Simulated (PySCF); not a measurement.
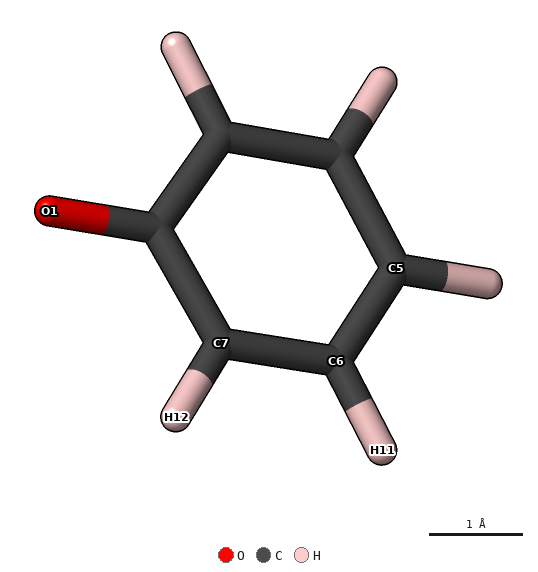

This is the input geometry for a relaxation of C₆H₅O (charge −1). The picture is a stick view, seen at a tilt.

The start comes from GFN2-xTB.

The calculation used PBE0-D3(BJ)/def2-SVP geometry optimisation, gas phase (PySCF 2.14.0, density-fitted response routines).

```xyz
12

O    -1.8346   -1.9821    0.0696
C    -0.9781   -1.0569    0.0362
C    -1.3320    0.3310    0.0251
C    -0.3929    1.3311   -0.0123
C     0.9667    1.0444   -0.0405
C     1.3570   -0.2895   -0.0307
C     0.4326   -1.3031    0.0055
H    -2.3885    0.5805    0.0481
H    -0.7150    2.3721   -0.0193
H     1.7039    1.8404   -0.0686
H     2.4195   -0.5310   -0.0524
H     0.7626   -2.3377    0.0132
```

Q: Predict the outcome.

A: H10 moves most after the best rigid fit: 0.035 Å. By element the largest moves are H 0.035 Å, C 0.027 Å, O 0.018 Å. Near-neighbour distances that change, for instance: C2–C3 1.432 → 1.451 Å, C3–C4 1.372 → 1.386 Å, C4–C5 1.390 → 1.403 Å, C3–H8 1.086 → 1.096 Å. Over 4 geometry steps the energy falls by 0.050 eV. Largest force component: 0.99 eV/Å at the start, 0.014 eV/Å at the end. The run took of the order of 70 core-seconds on a shared host.

The structure at the end:

```xyz
12

O    -1.8476   -1.9947    0.0663
C    -0.9965   -1.0763    0.0366
C    -1.3400    0.3334    0.0264
C    -0.3900    1.3425   -0.0115
C     0.9852    1.0637   -0.0416
C     1.3695   -0.2860   -0.0306
C     0.4354   -1.3102    0.0071
H    -2.4099    0.5703    0.0496
H    -0.7252    2.3887   -0.0184
H     1.7276    1.8665   -0.0726
H     2.4381   -0.5398   -0.0526
H     0.7546   -2.3587    0.0154
```

Limits of the set-up: the basis has no diffuse functions, which an anion needs.
